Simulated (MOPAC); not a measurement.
# Run report: C2H4F2O, property calculation

C2H4F2O, computed with PM7, closed shell, dispersion built in, COSMO solvent dmso (MOPAC 23.2.5).

The geometry was optimised with PM7.

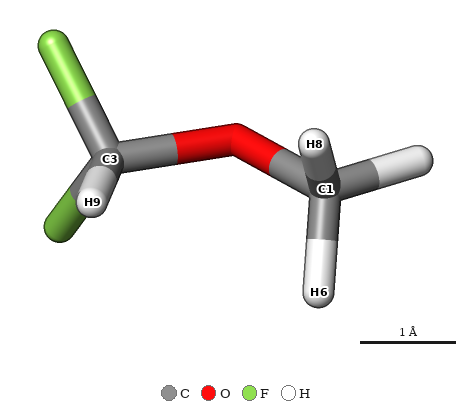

Figure 1. The structure as given in the input (stick view, seen at a tilt; atoms are numbered from 1 in the order of the input). Bond lengths as drawn: C–F 1.35 Å, C–H 1.10 to 1.13 Å and C–O 1.39 to 1.42 Å.

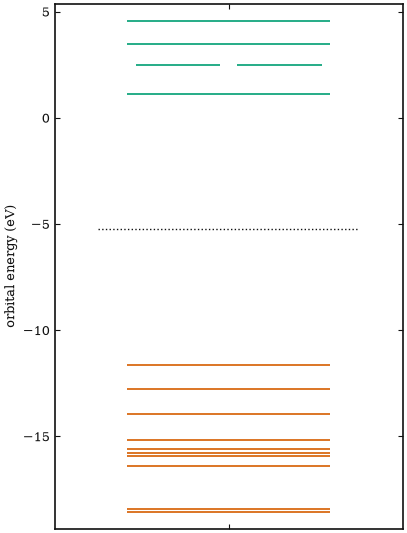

Figure 2. Orbital energies near the frontier; the dotted line parts filled from empty levels, and levels within 0.02 eV of each other stand side by side. Highest filled −11.64 eV, lowest empty 1.15 eV, 12.79 eV apart.

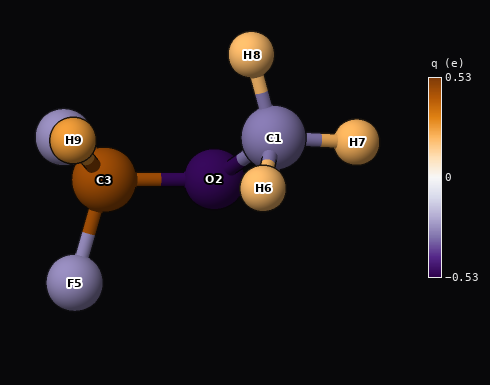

Figure 3. Mulliken charges, as the colour of each atom (ball-and-stick view, seen at a tilt; atoms are numbered from 1 in the order of the input). By element: C −0.31 to +0.46, O −0.50, F −0.27 and H +0.20 to +0.27 e.

The input and output of the run follow.

**Input (mol.mop)**
```
MULLIK SUPER BONDS EPS=46.8 1SCF PM7 AUX(PRECISION=6) THREADS=1
C2H4F2O, PM7

C     -0.718626 1    -0.268957 1    -1.040809 1
O      0.546744 1    -0.347829 1    -0.391195 1
C      0.581639 1     0.240989 1     0.867238 1
F      1.179884 1    -0.669753 1     1.655937 1
F      1.529716 1     1.193304 1     0.787853 1
H     -0.984645 1     0.774591 1    -1.241507 1
H     -0.540673 1    -0.806841 1    -1.983677 1
H     -1.491588 1    -0.775872 1    -0.453220 1
H     -0.397114 1     0.617672 1     1.281779 1
```

Command:
```bash
mopac mol.mop
```

**Output**
```
MOPAC v23.2.5
PM7 CALCULATION RESULTS

 *  PM7        - The PM7 Hamiltonian to be used
 *  EPS=46.8   - USE COSMO IMPLICIT SOLVATION MODEL
 *  1SCF       - DO 1 SCF AND THEN STOP
 *  THREADS=1  - MULTI-THREADING NOT USED
 *  AUX        - OUTPUT AUXILIARY INFORMATION
 *  BONDS      - FINAL BOND-ORDER MATRIX TO BE PRINTED
 *  SUPER      - PRINT SUPERDELOCALIZABILITIES
 *  MULLIK     - THE MULLIKEN ANALYSIS TO BE PERFORMED
MULLIK SUPER BONDS EPS=46.8 1SCF PM7 AUX(PRECISION=6) THREADS=1
 C2H4F2O, PM7

   ATOM   CHEMICAL          X               Y               Z
  NUMBER   SYMBOL      (ANGSTROMS)     (ANGSTROMS)     (ANGSTROMS)

     1       C         -0.71862600  *  -0.26895700  *  -1.04080900  *
     2       O          0.54674400  *  -0.34782900  *  -0.39119500  *
     3       C          0.58163900  *   0.24098900  *   0.86723800  *
     4       F          1.17988400  *  -0.66975300  *   1.65593700  *
     5       F          1.52971600  *   1.19330400  *   0.78785300  *
     6       H         -0.98464500  *   0.77459100  *  -1.24150700  *
     7       H         -0.54067300  *  -0.80684100  *  -1.98367700  *
     8       H         -1.49158800  *  -0.77587200  *  -0.45322000  *
     9       H         -0.39711400  *   0.61767200  *   1.28177900  *

          CARTESIAN COORDINATES

    NO.       ATOM           X           Y           Z

     1         C         -0.7186     -0.2690     -1.0408
     2         O          0.5467     -0.3478     -0.3912
     3         C          0.5816      0.2410      0.8672
     4         F          1.1799     -0.6698      1.6559
     5         F          1.5297      1.1933      0.7879
     6         H         -0.9846      0.7746     -1.2415
     7         H         -0.5407     -0.8068     -1.9837
     8         H         -1.4916     -0.7759     -0.4532
     9         H         -0.3971      0.6177      1.2818

           Empirical Formula: C2 H4 O F2  =     9 atoms

      MOLECULAR POINT GROUP   :   C1

      RHF CALCULATION, NO. OF DOUBLY OCCUPIED LEVELS = 16

 -------------------------------------------------------------------------------
 MULLIK SUPER BONDS EPS=46.8 1SCF PM7 AUX(PRECISION=6) THREADS=1
 C2H4F2O, PM7

     1SCF WAS SPECIFIED, SO BFGS WAS NOT USED
     SCF FIELD WAS ACHIEVED

                              PM7 CALCULATION

          FINAL HEAT OF FORMATION =       -155.32310 KCAL/MOL =    -649.87184 KJ/MOL
          VAN DER WAALS AREA      =        103.46 SQUARE ANGSTROMS

          DIELECTRIC ENERGY       =         -0.39596 EV
          COSMO AREA              =        103.46 SQUARE ANGSTROMS
          COSMO VOLUME            =         86.42 CUBIC ANGSTROMS

          IONIZATION POTENTIAL    =         11.637750 EV
          HOMO LUMO ENERGIES (EV) =        -11.638  1.150
          NO. OF FILLED LEVELS    =         16
          MOLECULAR WEIGHT        =         82.0498         POINT GROUP:  C1

          MOLECULAR DIMENSIONS (Angstroms)

            Atom       Atom       Distance
            H     7    F     4     4.02814
            H     8    F     5     2.89850
            F     4    H     9     1.82683

          SCF CALCULATIONS        =          2

          WALL-CLOCK TIME         =      0.016 SECONDS
          COMPUTATION TIME        =      0.015 SECONDS

   ATOM   CHEMICAL          X               Y               Z
  NUMBER   SYMBOL      (ANGSTROMS)     (ANGSTROMS)     (ANGSTROMS)

     1       C         -0.71862600  *  -0.26895700  *  -1.04080900  *
     2       O          0.54674400  *  -0.34782900  *  -0.39119500  *
     3       C          0.58163900  *   0.24098900  *   0.86723800  *
     4       F          1.17988400  *  -0.66975300  *   1.65593700  *
     5       F          1.52971600  *   1.19330400  *   0.78785300  *
     6       H         -0.98464500  *   0.77459100  *  -1.24150700  *
     7       H         -0.54067300  *  -0.80684100  *  -1.98367700  *
     8       H         -1.49158800  *  -0.77587200  *  -0.45322000  *
     9       H         -0.39711400  *   0.61767200  *   1.28177900  *

                             CARTESIAN COORDINATES

   1    C       -0.718626000    -0.268957000    -1.040809000
   2    O        0.546744000    -0.347829000    -0.391195000
   3    C        0.581639000     0.240989000     0.867238000
   4    F        1.179884000    -0.669753000     1.655937000
   5    F        1.529716000     1.193304000     0.787853000
   6    H       -0.984645000     0.774591000    -1.241507000
   7    H       -0.540673000    -0.806841000    -1.983677000
   8    H       -1.491588000    -0.775872000    -0.453220000
   9    H       -0.397114000     0.617672000     1.281779000

           Empirical Formula: C2 H4 O F2  =     9 atoms

      MOLECULAR POINT GROUP   :   C1

                  EIGENVALUES
 -41.40220 -41.00600 -30.62223 -25.27938 -23.73476 -18.81305 -18.54925 -18.39492
 -16.39260 -15.93950 -15.79973 -15.60680 -15.14592 -13.94297 -12.77219 -11.63775
   1.14990   2.48580   2.50536   3.46931   4.57483   5.35667   5.36486   5.96032

           SUPERDELOCALIZABILITIES

 Mulliken electronegativity:        5.243926
 Parr & Pople absolute hardness:    6.393824
 Schuurmann MO shift alpha:        -5.243926

 Ehomo:                           -11.637750
 Elumo:                             1.149898

  a   n        Dn(r)        De(r)   q(r) - Z(r)

  C   1    -0.407724    -0.382155    -4.170063
  O   2    -0.198587    -0.601286    -6.469698
  C   3    -0.563632    -0.251335    -3.516828
  F   4    -0.098329    -0.525679    -7.252371
  F   5    -0.097206    -0.528452    -7.257968

 Total:    -1.365477    -2.288907

  a   n        piS(r)

  C   1    -0.185574
  O   2    -0.122210
  C   3    -0.170550
  F   4    -0.066739
  F   5    -0.063495

 Total:    -0.608569

  a   n       homo-1         homo         lumo       lumo+1

  C   1    21.831666    13.752704    31.197767     0.114884
  O   2    36.066838    65.029854    29.506281     3.105329
  C   3    10.589588     0.056728    29.080493    65.455082
  F   4     4.110498     2.515741     4.941795    14.137405
  F   5     4.283252     3.531997     3.918261    16.913848

              NET ATOMIC CHARGES AND DIPOLE CONTRIBUTIONS

  ATOM NO.   TYPE          CHARGE      No. of ELECS.   s-Pop       p-Pop
    1          C          -0.170062        4.1701     1.09220     3.07787
    2          O          -0.469704        6.4697     1.86715     4.60255
    3          C           0.483180        3.5168     1.17667     2.34015
    4          F          -0.252375        7.2524     1.96829     5.28408
    5          F          -0.257972        7.2580     1.96841     5.28956
    6          H           0.149471        0.8505     0.85053
    7          H           0.167603        0.8324     0.83240
    8          H           0.149949        0.8501     0.85005
    9          H           0.199910        0.8001     0.80009
 DIPOLE           X         Y         Z       TOTAL
 POINT-CHG.    -5.220     0.838    -0.822     5.350
 HYBRID         0.636    -0.131     0.028     0.650
 SUM           -4.584     0.707    -0.794     4.706

          ATOMIC ORBITAL ELECTRON POPULATIONS

     Atom    s        px        py        pz
    1  C   1.09220   0.85318   1.16580   1.05889
    2  O   1.86715   1.42010   1.79270   1.38975
    3  C   1.17667   0.87851   0.71823   0.74341
    4  F   1.96829   1.85604   1.68316   1.74488
    5  F   1.96841   1.66824   1.64943   1.97190
    6  H   0.85053
    7  H   0.83240
    8  H   0.85005
    9  H   0.80009

          BONDING CONTRIBUTION OF EACH M.O.

  0.2383  0.1810  1.1026  1.7609  1.3163  1.1617  1.0704  1.1934  0.0611  0.7072
  0.4941  1.0086  1.3833  1.5892  1.4290  0.7523 -1.9782 -1.8510 -1.9401 -1.9263
 -1.8723 -1.9637 -1.9726 -1.9453

            (VALENCIES)   BOND ORDERS

     1  C     (3.834)     6  H 0.970     8  H 0.969     7  H 0.958     2  O 0.914

     2  O     (2.001)     3  C 0.977     1  C 0.914     5  F 0.042     4  F 0.037     9  H 0.016

     3  C     (3.723)     2  O 0.977     9  H 0.919     4  F 0.906     5  F 0.900     7  H 0.011

     4  F     (1.004)     3  C 0.906     5  F 0.039     2  O 0.037     9  H 0.011

     5  F     (1.000)     3  C 0.900     2  O 0.042     4  F 0.039     9  H 0.012

     6  H     (0.978)     1  C 0.970

     7  H     (0.972)     1  C 0.958     3  C 0.011

     8  H     (0.978)     1  C 0.969

     9  H     (0.960)     3  C 0.919     2  O 0.016     5  F 0.012     4  F 0.011

           MULLIKEN POPULATION ANALYSIS

        MULLIKEN POPULATIONS AND CHARGES

      NO.  ATOM   POPULATION      CHARGE
        1    C     4.305644     -0.305644
        2    O     6.502095     -0.502095
        3    C     3.540864      0.459136
        4    F     7.265203     -0.265203
        5    F     7.270703     -0.270703
        6    H     0.800173      0.199827
        7    H     0.780739      0.219261
        8    H     0.799683      0.200317
        9    H     0.734896      0.265104

 *                    *
 * JOB ENDED NORMALLY *
 *                    *

 TOTAL JOB TIME:             0.02 SECONDS

 == MOPAC DONE ==
```

**Summary**

| quantity | value |
| --- | --- |
| outcome | converged |
| heat of formation | −155.32 kcal/mol |
| basis functions | 24 |
| HOMO | −11.64 eV |
| LUMO | 1.15 eV |
| dipole moment | 4.71 D |
| hardware | 1 thread of Arm Neoverse N1, 98 GiB of memory available, shared host |
| peak memory | 0.12 GiB |

MOPAC's energies along a path are heats of formation.
